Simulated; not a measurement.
## TmGa3Hg3As2N4: geometry relaxation (part 1 of 6)

The run: geometry relaxation of TmGa3Hg3As2N4 (C2/m, 13 atoms in the cell). Method and program: DFT PBE+U, scalar-relativistic, plane waves, PAW, Ueff = 6 eV on Tm f.

The structure was built on a prototype by a generator; it need not be a known phase. The run did not end well. It belongs to a series of runs on one base structure; here: volume 21.909 Å³/atom. Figures and captions count atoms from 1; the log counts them from 0 in places.

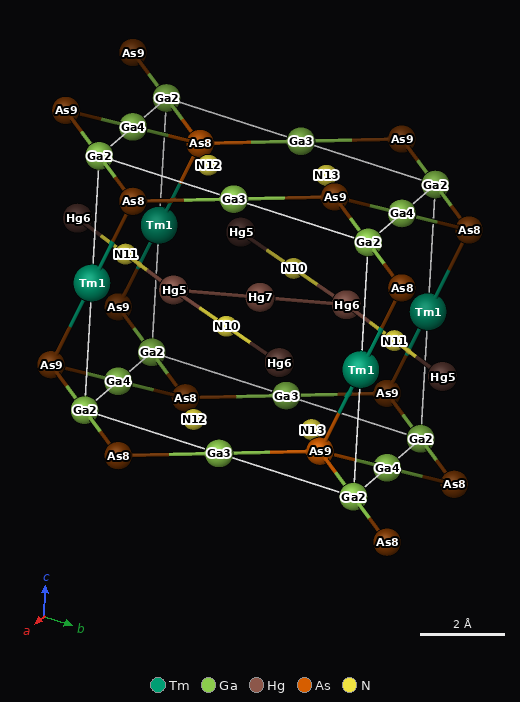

Fig. 1: The structure as given in the input (ball-and-stick view of the cell of the calculation, seen slightly off an axis; neighbours outside the cell are drawn fainter; atoms are numbered from 1 in the order of the input).

**The input**
```yaml
crystal:
  lattice:
    - [5.2606704444, -4.7014739668, 0.0]
    - [5.2606704444, 4.7014739668, 0.0]
    - [-2.0790522101, 0.0, 5.7578013408]
  atoms:
    - { symbol: Tm, position: [0.0, 0.0, 0.5], spin: 1.11 }
    - { symbol: Ga, position: [0.0, 0.0, 0.0] }
    - { symbol: Ga, position: [0.0, 0.5, 0.0] }
    - { symbol: Ga, position: [0.5, 0.0, 0.0] }
    - { symbol: Hg, position: [0.75715293, 0.24284707, 0.5] }
    - { symbol: Hg, position: [0.24284707, 0.75715293, 0.5] }
    - { symbol: Hg, position: [0.5, 0.5, 0.5] }
    - { symbol: As, position: [0.17231536, 0.17231536, 0.91905296] }
    - { symbol: As, position: [0.82768464, 0.82768464, 0.08094704] }
    - { symbol: "N", position: [0.0, 0.5, 0.5] }
    - { symbol: "N", position: [0.5, 0.0, 0.5] }
    - { symbol: "N", position: [0.67558467, 0.32441533, 0.0] }
    - { symbol: "N", position: [0.32441533, 0.67558467, 0.0] }
basis:
  ecutwfc: 420
  ecutrho_ratio: 4
kpoints:
  mp_grid: { grid: [4, 4, 4] }
hamiltonian:
  xc: pbe
  hubbard:
    sites:
      - { species: Tm, l: f, u_eff: 6.0, starting_ns: start.occupation_matrices }
    ns_hold: { iters: 6 }
scf:
  occupations: { method: gaussian, width: 0.05 }
  lower_state_search: "off"
output:
  forces: true
  stress: true
  eigenvalues: true
  populations: true
magnetization:
  spin_polarized: true
relax:
  f_tol: 0.04
  max_steps: 40
  cell: { stress_tol: 0.4, fix: [volume] }
```

Machine: 8 threads of Intel Xeon @ 2.50GHz (Skylake/Cascade Lake), 192 GiB of memory available, shared host.

Launch command:
```bash
dft run input.yaml --threads 8 --pin off --max-ram 14336MiB --backend cpu --events-out ev --progress --plain --runs-dir out
```

**What the program printed**
```
Tm: projections on atomic orbitals take those of the free atom [Kr 4d10] 4f13 5s2 5p6 5d0 6s2, of charge +0.00 (hamiltonian.pseudopotentials.projection_atoms); the dataset's partial waves leave at most 2.0e-4 of an orbital's norm unspanned inside its sphere
Ga: projections on atomic orbitals take those of the free atom [Ar] 3d10 4s2 4p1, of charge +0.00 (hamiltonian.pseudopotentials.projection_atoms); the dataset's partial waves leave at most 1.1e-6 of an orbital's norm unspanned inside its sphere
Hg: projections on atomic orbitals take those of the free atom [Kr 4d10 4f14] 5s2 5p6 5d10 6s2, of charge +0.00 (hamiltonian.pseudopotentials.projection_atoms); the dataset's partial waves leave at most 1.0e-4 of an orbital's norm unspanned inside its sphere
As: projections on atomic orbitals take those of the free atom [Ar] 3d10 4s2 4p3, of charge +0.00 (hamiltonian.pseudopotentials.projection_atoms); the dataset's partial waves leave at most 1.7e-6 of an orbital's norm unspanned inside its sphere
N: projections on atomic orbitals take those of the free atom [He] 2s2 2p3, of charge +0.00 (hamiltonian.pseudopotentials.projection_atoms); the dataset's partial waves leave at most 9.3e-9 of an orbital's norm unspanned inside its sphere
hamiltonian.hubbard.sites[].starting_ns: atoms 0 take their starting occupation matrices from start.occupation_matrices, whose run converged (SHA-256 )
Engine: dft, x86_64-unknown-linux-gnu
Pseudopotentials: kind: paw
Pseudopotential: Tm, paw, valence charge 23, recommended cutoff 420 eV (normal), Tm.paw
Pseudopotential: Ga, paw, valence charge 13, recommended cutoff 420 eV (normal), Ga.paw
Pseudopotential: Hg, paw, valence charge 20, recommended cutoff 420 eV (normal), Hg.paw
Pseudopotential: As, paw, valence charge 15, recommended cutoff 420 eV (normal), As.paw
Pseudopotential: N, paw, valence charge 5, recommended cutoff 420 eV (normal), N.paw
Functional definition: PBE
  parameter kappa = 0.804
  parameter beta = 0.06672455060314922
  exchange = pbe_x(kappa = kappa, mu = beta*pi^2/3)
  correlation = pbe_c(beta = beta)
Crystal: 13 atoms, lattice volume = 284.814 Å³
Basis set: ecut = 420 eV, 5569 PW (Γ), exchange–correlation on 96×96×90 points (8 copies of the dense FFT grid, shifted against one another)
Bands: 104, of which v1, the nominal top of the filled ones, is band 86 counted from 1 (85 counted from 0)
Symmetry: 4 space group operations
Space group: C2/m (ITA 12), of the structure as read, at distance tolerance 6.6e-5 Å
Magnetic group: BNS 12.58 (UNI 65), of the structure as read, at distance tolerance 6.6e-5 Å
k-points: 24 of 64
Non-local potential: Tm, projectors of the file, l = 0: 3, l = 1: 2, l = 2: 2, l = 3: 3
Non-local potential: Ga, projectors of the file, l = 0: 2, l = 1: 2, l = 2: 3, l = 3: 1
Non-local potential: Hg, projectors of the file, l = 0: 3, l = 1: 2, l = 2: 2, l = 3: 1
Non-local potential: As, projectors of the file, l = 0: 2, l = 1: 2, l = 2: 3, l = 3: 1
Non-local potential: N, projectors of the file, l = 0: 2, l = 1: 2, l = 2: 1
PAW form: soft (Blöchl's): semilocal exchange-correlation on the pseudo side does not see the compensation charge
PAW one-centre angular grid: Tm, 590 points (default); XC on 64 Gauss nodes
PAW one-centre angular grid: Ga, 590 points (default); XC on 64 Gauss nodes
PAW one-centre angular grid: Hg, 590 points (default); XC on 64 Gauss nodes
PAW one-centre angular grid: As, 590 points (default); XC on 64 Gauss nodes
PAW one-centre angular grid: N, 110 points (default); XC on 64 Gauss nodes
Initial density: superposition of atomic densities (chi_scale 0.1, normalization cell, long waves kept (reshape's long-wave potential 0.32 eV rms))
Starting moments: Σ|m| = 1.11 μB on 1 of 13 sites
Initial wavefunctions: pseudopotential atomic-orbital guess
Functional: x = pbe(κ = 0.804, μ = 0.2195149727645171), c = pbe(β = 0.06672455060314922)
```

Timing: the PBE+U fixed-volume relaxation behind this (13 atoms in its input) was stopped at its time limit after 10 min of wall time on 8 threads of Intel Xeon Platinum 8259CL (Skylake/Cascade Lake). The machine was shared, so the time is rough. The program was a development build.
